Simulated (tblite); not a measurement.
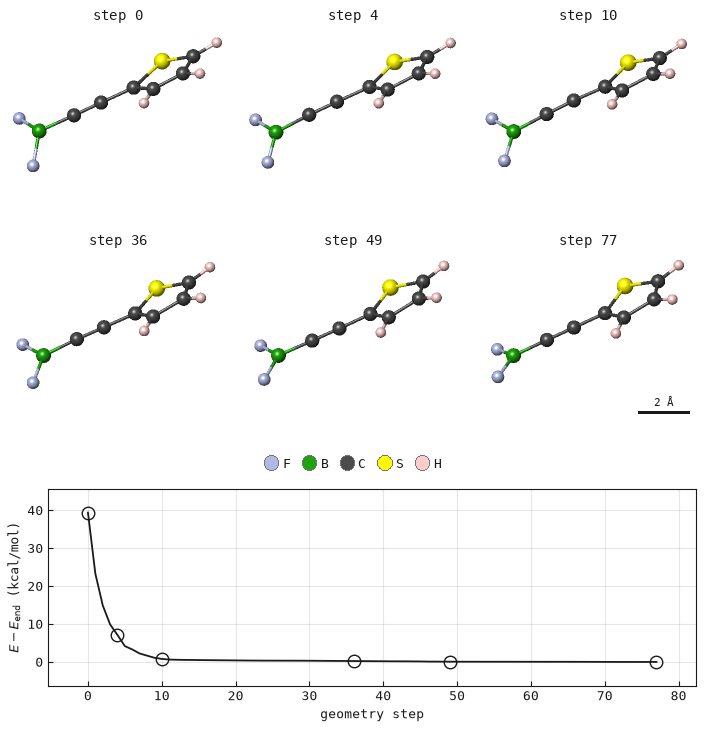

Frames of a relaxation of C6H3BF2S, marked on the history of the run. The picture is a ball-and-stick view, seen from a free direction.

Method: GFN2-xTB geometry optimisation, gas phase in tblite. 

### What happens along the run?

The largest move after the best rigid fit is that of an F atom, 0.65 Å. By element the largest moves are F 0.65 Å, H 0.36 Å, S 0.29 Å, B 0.22 Å, C 0.20 Å. Near-neighbour distances that change, for instance: C–S 1.895 → 1.743 Å, B–F 1.457 → 1.320 Å, C–C 1.326 → 1.404 Å, C–H 1.134 → 1.075 Å. Bond angles that change, for instance: C–C–S 98.9° → 111.2°, C–C–S 132.2° → 121.0°, S–C–H 127.8° → 119.2°. The energy falls by 39.4 kcal/mol in 77 geometry steps. The run took 0.42 s on 1 thread of Intel(R) Xeon(R) 6975P-C, on a shared host. From step 0 to 4: F atoms move most (0.14 Å), energy −32.3 kcal/mol. From step 4 to 10: an H atom moves most (0.19 Å), energy −6.31 kcal/mol. From step 10 to 36: an F atom moves most (0.17 Å), energy −0.56 kcal/mol. From step 36 to 49: an F atom moves most (0.21 Å), energy −0.17 kcal/mol. From step 49 to 77: an F atom moves most (0.19 Å), energy −0.07 kcal/mol.
